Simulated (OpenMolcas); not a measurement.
**C4H6 (charge −1): single-point calculation (part 1 of 3)**

- system: C4H6, charge −1, multiplicity 2
- method: ROMP2/3-21G, ROHF (OpenMolcas 26.06)

The geometry is that of the parent species in another charge or spin state. The geometry comes from this level: PBE0-D4/def2-TZVP.

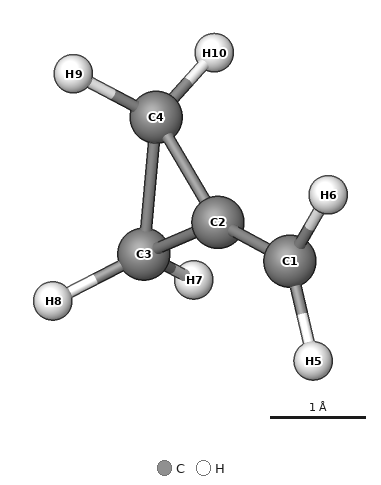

The structure (ball-and-stick view, seen at a tilt; atoms are numbered from 1 in the order of the input). Bond lengths as drawn: C–C 1.31 to 1.53 Å and C–H 1.08 to 1.09 Å.

## The input
```
* C4H6 ROMP2

&GATEWAY
 BasLib=$CurrDir
 Coord
 10
 angstrom
 C       -1.246550       0.749310      -0.827290
 C       -0.267200       0.160900      -0.177320
 C        0.559730      -1.024530       0.014480
 C        0.756050       0.233700       0.858730
 H       -1.784520       0.237140      -1.617880
 H       -1.546990       1.765000      -0.593050
 H        0.122140      -1.892780       0.496620
 H        1.316520      -1.257730      -0.727620
 H        1.642590       0.831980       0.674530
 H        0.448240       0.197000       1.898790
 Basis=3-21G
 Group=NoSym

&SEWARD

&SCF
 UHF
 Charge=-1
 Spin=2
 PrOrbitals=1 1

&RASSCF
 FileOrb=$Project.UnaOrb
 Spin=2
 Nactel=1 0 0
 Inactive=15
 Ras2=1
 OutOrbitals=Canonical
 OrbListing=Nothing

&CASPT2
 IPEA=0.0
 Frozen=4
```

Launched with:
```bash
export MOLCAS_MEM=1860
pymolcas job.inp > job.log
```

## Output
```
--- Start Module: gateway ---

                                              &GATEWAY

                       available to each process: 1.9 GB of memory, 1 thread

 Basis Set     1 Label: C.3-21G
 Basis set is read from library:.
 basistype.tbl is not found

 Basis Set     2 Label: H.3-21G
 Basis set is read from library:.
 basistype.tbl is not found

++    Symmetry information:
      ---------------------

                    Character Table for C1

                             E
                    a        1  x, y, xy, Rz, z, xz, Ry, yz, Rx, I
--

++    Basis set information:
      ----------------------

      Basis set label: C.3-21G.........

      Electronic valence basis set:
      ------------------
      Associated Effective Charge   6.000000 au
      Associated Actual Charge      6.000000 au
      Nuclear Model: Point charge

      Shell  nPrim  nBasis  Cartesian Spherical Contaminant
         s       6       3        X
         p       3       2        X

      Basis set label: H.3-21G.........

      Electronic valence basis set:
      ------------------
      Associated Effective Charge   1.000000 au
      Associated Actual Charge      1.000000 au
      Nuclear Model: Point charge

      Shell  nPrim  nBasis  Cartesian Spherical Contaminant
         s       3       2        X
--

++    Molecular structure info:
      -------------------------

                    ************************************************
                    **** Cartesian Coordinates / bohr, angstrom ****
                    ************************************************

     Center  Label                x              y              z                     x              y              z
        1      C1              -2.355638       1.415991      -1.563352             -1.246550       0.749310      -0.827290
        2      C2              -0.504935       0.304057      -0.335086             -0.267200       0.160900      -0.177320
        3      C3               1.057736      -1.936081       0.027363              0.559730      -1.024530       0.014480
        4      C4               1.428727       0.441629       1.622765              0.756050       0.233700       0.858730
        5      H5              -3.372254       0.448130      -3.057350             -1.784520       0.237140      -1.617880
        6      H6              -2.923387       3.335367      -1.120702             -1.546990       1.765000      -0.593050
        7      H7               0.230811      -3.576836       0.938476              0.122140      -1.892780       0.496620
        8      H8               2.487862      -2.376765      -1.375003              1.316520      -1.257730      -0.727620
        9      H9               3.104045       1.572214       1.274677              1.642590       0.831980       0.674530
       10      H10              0.847051       0.372276       3.588193              0.448240       0.197000       1.898790

                    ***************************************
                    *    InterNuclear Distances / bohr    *
                    ***************************************

               1 C1            2 C2            3 C3            4 C4            5 H5            6 H6
    1 C1       0.000000
    2 C2       2.483976        0.000000
    3 C3       5.041615        2.755273        0.000000
    4 C4       5.042037        2.755205        2.887290        0.000000
    5 H5       2.049950        3.956387        5.901248        6.704695        0.000000
    6 H6       2.049947        3.956633        6.704891        5.902646        3.505456        0.000000
    7 H7       6.154444        4.150254        2.050855        4.248684        6.719304        7.871958
    8 H8       6.154670        4.150309        2.050876        4.248732        6.719471        7.872404
    9 H9       6.155238        4.150217        4.248683        2.050872        7.872260        6.721346
   10 H10      6.155077        4.150258        4.248813        2.050870        7.872200        6.720848

               7 H7            8 H8            9 H9           10 H10
    7 H7       0.000000
    8 H8       3.447699        0.000000
    9 H9       5.906033        4.795302        0.000000
   10 H10      4.795439        5.906166        3.447642        0.000000

                    *******************************************
                    *    InterNuclear Distances / angstrom    *
                    *******************************************

               1 C1            2 C2            3 C3            4 C4            5 H5            6 H6
    1 C1       0.000000
    2 C2       1.314463        0.000000
    3 C3       2.667908        1.458028        0.000000
    4 C4       2.668131        1.457992        1.527888        0.000000
    5 H5       1.084787        2.093630        3.122806        3.547972        0.000000
    6 H6       1.084785        2.093760        3.548075        3.123546        1.855008        0.000000
    7 H7       3.256791        2.196220        1.085266        2.248307        3.555703        4.165661
    8 H8       3.256911        2.196249        1.085277        2.248332        3.555791        4.165897
    9 H9       3.257212        2.196200        2.248306        1.085275        4.165821        3.556783
   10 H10      3.257126        2.196222        2.248375        1.085274        4.165789        3.556520

               7 H7            8 H8            9 H9           10 H10
    7 H7       0.000000
    8 H8       1.824444        0.000000
    9 H9       3.125338        2.537565        0.000000
   10 H10      2.537637        3.125409        1.824413        0.000000

                    **************************************
                    *    Valence Bond Angles / degree    *
                    **************************************
                          Atom centers                 Phi
                      2 C2       1 C1       5 H5       121.23
                      2 C2       1 C1       6 H6       121.25
                      5 H5       1 C1       6 H6       117.52
                      1 C1       2 C2       3 C3       148.38
                      1 C1       2 C2       4 C4       148.42
                      3 C3       2 C2       4 C4        63.20
                      2 C2       3 C3       4 C4        58.40
                      2 C2       3 C3       7 H7       118.70
                      2 C2       3 C3       8 H8       118.70
                      4 C4       3 C3       7 H7       117.72
                      4 C4       3 C3       8 H8       117.72
                      7 H7       3 C3       8 H8       114.40
                      2 C2       4 C4       3 C3        58.40
                      2 C2       4 C4       9 H9       118.70
                      2 C2       4 C4      10 H10      118.70
                      3 C3       4 C4       9 H9       117.72
                      3 C3       4 C4      10 H10      117.73
                      9 H9       4 C4      10 H10      114.39

           ***************************************************************
           *              Valence Dihedral Angles / degree               *
           ***************************************************************
                    Atom centers                       Phi1     Phi2     Theta
           3 C3       2 C2       1 C1       5 H5        148.38   121.23    -0.02
           3 C3       2 C2       1 C1       6 H6        148.38   121.25   179.97
           4 C4       2 C2       1 C1       5 H5        148.42   121.23  -179.99
           4 C4       2 C2       1 C1       6 H6        148.42   121.25    -0.00
           1 C1       2 C2       3 C3       4 C4        148.38    58.40  -179.99
           1 C1       2 C2       3 C3       7 H7        148.38   118.70   -73.38
           1 C1       2 C2       3 C3       8 H8        148.38   118.70    73.40
           4 C4       2 C2       3 C3       7 H7         63.20   118.70   106.61
           4 C4       2 C2       3 C3       8 H8         63.20   118.70  -106.61
           1 C1       2 C2       4 C4       3 C3        148.42    58.40   179.99
           1 C1       2 C2       4 C4       9 H9        148.42   118.70   -73.41
           1 C1       2 C2       4 C4      10 H10       148.42   118.70    73.37
           3 C3       2 C2       4 C4       9 H9         63.20   118.70   106.61
           3 C3       2 C2       4 C4      10 H10        63.20   118.70  -106.61
           2 C2       3 C3       4 C4       9 H9         58.40   117.72  -108.28
           2 C2       3 C3       4 C4      10 H10        58.40   117.73   108.28
           7 H7       3 C3       4 C4       9 H9        117.72   117.72   143.44
           7 H7       3 C3       4 C4      10 H10       117.72   117.73     0.00
           8 H8       3 C3       4 C4       9 H9        117.72   117.72    -0.00
           8 H8       3 C3       4 C4      10 H10       117.72   117.73  -143.44
           2 C2       4 C4       3 C3       7 H7         58.40   117.72  -108.28
           2 C2       4 C4       3 C3       8 H8         58.40   117.72   108.28
--

            Nuclear Potential Energy            109.84132800 au

--- Stop Module: gateway /rc=_RC_ALL_IS_WELL_ ---

--- Start Module: seward ---

                                              &SEWARD

                       available to each process: 1.9 GB of memory, 1 thread

               SEWARD will generate:
                  Multipole Moment integrals up to order  2
                  Kinetic Energy integrals
                  Nuclear Attraction integrals (point charge)
                  One-Electron Hamiltonian integrals
                  Velocity integrals
                  Orbital angular momentum around ( -0.0761   0.0459  -0.0505 )
                  Velocity quadrupole around ( -0.0761   0.0459  -0.0505 )
                  Two-Electron Repulsion integrals

                   Integrals are discarded if absolute value <: 1.00E-14
                   Integral cutoff threshold is set to       <: 1.00E-16

            Nuclear Potential Energy            109.84132800 au

      Basis set specifications :
      Symmetry species         a
      Basis functions           48

--- Stop Module: seward /rc=_RC_ALL_IS_WELL_ ---
--- Module seward spent 1 second ---

--- Start Module: scf ---

                                                &SCF

                       available to each process: 1.9 GB of memory, 1 thread

++    Input section:
      --------------

      Header of the integral files:

      Cartesian coordinates in angstrom:
      -----------------------------------------------------
      No.  Label        X            Y            Z
      -----------------------------------------------------
       1   C1        -1.24655000   0.74931000  -0.82729000
       2   C2        -0.26720000   0.16090000  -0.17732000
       3   C3         0.55973000  -1.02453000   0.01448000
       4   C4         0.75605000   0.23370000   0.85873000
       5   H5        -1.78452000   0.23714000  -1.61788000
       6   H6        -1.54699000   1.76500000  -0.59305000
       7   H7         0.12214000  -1.89278000   0.49662000
       8   H8         1.31652000  -1.25773000  -0.72762000
       9   H9         1.64259000   0.83198000   0.67453000
      10   H10        0.44824000   0.19700000   1.89879000
      -----------------------------------------------------
      Nuclear repulsion energy =  109.84132800
--

++    Orbital specifications:
      -----------------------

      Symmetry species               1
                                     a
      Frozen orbitals                0
      Start temperature = 0.500
      End temperature   = 0.010
      Temperature Factor= 0.460
      Deleted orbitals               0
      Total number of orbitals      48
      Number of basis functions     48
--

      Molecular charge                          -1.000

++    Optimization specifications:
      ----------------------------

      SCF Algorithm: Conventional USCF
      D(i)-D(i-1) density differences are used
      Number of density matrices in core                 5
      Maximum number of NDDO SCF iterations            400
      Maximum number of HF SCF iterations              400
      Threshold for SCF energy change             1.00E-09
      Threshold for density matrix                1.00E-04
      Threshold for Fock matrix                   1.50E-04
      Threshold for linear dependence             1.00E-09
      Threshold at which DIIS is turned on        1.50E-01
      Maximum depth in the DIIS procedure                5
      Maximum depth in the BFGS Hessian update          30
      Threshold at which QNR/C2DIIS is turned on  7.50E-02
      Threshold for Norm(delta) (QNR/C2DIIS)      1.00E-03
      All orbitals punched on: UHFORB
--

      Input vectors read from INPORB
      Orbital file label: *Guess orbitals

++ Convergence information
                               UHF SCF        iterations: Energy and convergence statistics

Iter     Tot. SCF        One-elec.       Two-elec.     Energy      Max Dij or  Max Fij      DNorm      TNorm      AccCon     Time
         Energy          Energy          Energy        Change      Delta Norm                                                in Sec.
   1  -145.670152581  -428.011098741   172.499618159   0.00E+00    1.70E-01*   4.54E-01*    9.09E+00   9.03E+01   None         0.
   2  -150.285972584  -419.020596760   158.893296176  -4.62E+00*   2.08E-01*   1.38E-01*    1.51E+01   8.67E+01   EDIIS        0.
   3  -153.121043750  -436.122101207   173.159729458  -2.84E+00*   2.48E-01*   1.88E-01*    1.54E+01   9.04E+01   EDIIS        0.
   4  -153.649674501  -427.331947093   163.840944591  -5.29E-01*   1.87E-01*   1.38E-01*    4.31E+00   8.81E+01   EDIIS        0.
   5  -153.840117666  -432.802978787   169.121533121  -1.90E-01*   1.16E-01*   9.48E-02*    3.27E+00   8.95E+01   EDIIS        0.
   6  -153.869536744  -430.040303825   166.329439082  -2.94E-02*   9.58E-02*   5.24E-02*    1.01E+00   8.88E+01   EDIIS        0.
   7  -153.876699987  -431.379893093   167.661865105  -7.16E-03*   2.52E-02*   2.73E-02*    6.45E-01   8.91E+01   EDIIS        0.

       Fermi aufbau procedure completed!
      nOcc(alpha)=   16
      nOcc(beta) =   15

   8  -153.878614297  -430.752803694   167.032861397  -1.91E-03*   2.34E-02*   9.40E-03*    2.45E-01   8.89E+01   c2DIIS       0.
   9  -153.879220917  -430.970659658   167.250110741  -6.07E-04*   1.70E-02*   2.84E-03*    1.08E-01   8.90E+01   QNRc2DIIS    0.
  10  -153.879301761  -430.966496463   167.245866701  -8.08E-05*   3.09E-02*   1.85E-03*    6.13E-02   8.90E+01   QNRc2DIIS    0.
  11  -153.879355363  -430.985259698   167.264576335  -5.36E-05*   2.06E-03*   3.87E-04*    1.12E-01   8.90E+01   QNRc2DIIS    0.
  12  -153.879356842  -430.978984096   167.258299253  -1.48E-06*   2.59E-03*   1.51E-04*    7.36E-03   8.90E+01   QNRc2DIIS    0.
  13  -153.879357461  -430.978108950   167.257423489  -6.19E-07*   2.16E-04    2.20E-05     7.90E-03   8.90E+01   QNRc2DIIS    0.
  14  -153.879357471  -430.978083395   167.257397924  -9.86E-09*   1.58E-04    1.51E-05     5.37E-04   8.90E+01   QNRc2DIIS    0.
  15  -153.879357474  -430.978031635   167.257346161  -2.99E-09*   5.00E-05    3.69E-06     4.07E-04   8.90E+01   QNRc2DIIS    0.
  16  -153.879357475  -430.978054114   167.257368639  -3.50E-10    1.52E-05    1.48E-06     1.45E-04   8.90E+01   QNRc2DIIS    0.

       Convergence after  16 Iterations
--

 *****************************************************************************************************************************
 *                                             SCF/KS-DFT Program, Final results                                             *
 *                                                       Final Results                                                       *
 *****************************************************************************************************************************

::    Total SCF energy                               -153.8793574746
      One-electron energy                            -430.9780541136
      Two-electron energy                             167.2573686388
      Nuclear repulsion energy                        109.8413280001
      Kinetic energy (interpolated)                   154.1210322880
      Virial theorem                                    0.9984319154
      Total spin, S(S+1)                                0.7620694739
      Total spin, S                                     0.5060166370
      Max non-diagonal density matrix element           0.0000037797
      Max non-diagonal Fock matrix element              0.0000005378

      All orbitals with orbital energies smaller than  E(LUMO)+0.5 are printed

++    Molecular orbitals:
      -------------------

      Title: UHF orbitals (alpha)

      Molecular orbitals for symmetry species 1: a

          Orbital            1         2         3         4         5         6         7         8         9        10
          Energy          -10.9535  -10.9531  -10.8815  -10.8664   -0.9184   -0.7162   -0.6080   -0.5031   -0.4391   -0.3834
          Occ. No.          1.0000    1.0000    1.0000    1.0000    1.0000    1.0000    1.0000    1.0000    1.0000    1.0000

          Orbital           11        12        13        14        15        16        17        18        19        20
          Energy           -0.3344   -0.3058   -0.2099   -0.1728   -0.1702    0.0980    0.4786    0.5186    0.5349    0.5373
          Occ. No.          1.0000    1.0000    1.0000    1.0000    1.0000    1.0000    0.0000    0.0000    0.0000    0.0000

          Orbital           21        22        23        24        25        26
          Energy            0.5401    0.5946    0.6208    0.6703    0.7395    0.8148
          Occ. No.          0.0000    0.0000    0.0000    0.0000    0.0000    0.0000

--

      All orbitals with orbital energies smaller than  E(LUMO)+0.5 are printed

++    Molecular orbitals:
      -------------------

      Title: UHF orbitals (beta)

      Molecular orbitals for symmetry species 1: a

          Orbital            1         2         3         4         5         6         7         8         9        10
          Energy          -10.9562  -10.9558  -10.8697  -10.8544   -0.8989   -0.6816   -0.6084   -0.4784   -0.4200   -0.3680
          Occ. No.          1.0000    1.0000    1.0000    1.0000    1.0000    1.0000    1.0000    1.0000    1.0000    1.0000

          Orbital           11        12        13        14        15        16        17        18        19        20
          Energy           -0.3250   -0.2972   -0.2107   -0.1659   -0.0551    0.4457    0.4855    0.5213    0.5404    0.5510
          Occ. No.          1.0000    1.0000    1.0000    1.0000    1.0000    0.0000    0.0000    0.0000    0.0000    0.0000
```

Run time: the OpenMolcas run behind this (10 atoms in its input) took 5.7 s (wall time) on one thread of Arm Neoverse N1. The host was shared, so the time is rough.
